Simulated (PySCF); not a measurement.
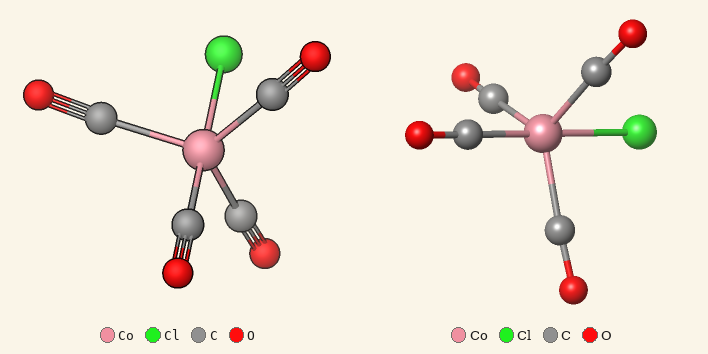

Two views of one molecule.

The species is neutral and a spin singlet. The computed structure is the end point of a PBE0-D3(BJ)/def2-SVP optimisation. No frequency run is at hand to confirm it as a minimum.

What is the molecular formula?

C4ClCoO4, 10 atoms: 4 carbon, 1 chlorine, 1 cobalt and 4 oxygen.

Give a SMILES string for it.

[O+]#[C-]->[Co]([Cl])(<-[C-]#[O+])(<-[C-]#[O+])<-[C-]#[O+]

Cost: the PBE0-D3(BJ)/def2-SVP geometry optimisation behind this (10 atoms in its input) took 81 s of wall time on one thread of Intel Xeon 6975P-C, with a peak memory of 0.7 GiB. The host was shared, so the time is rough.
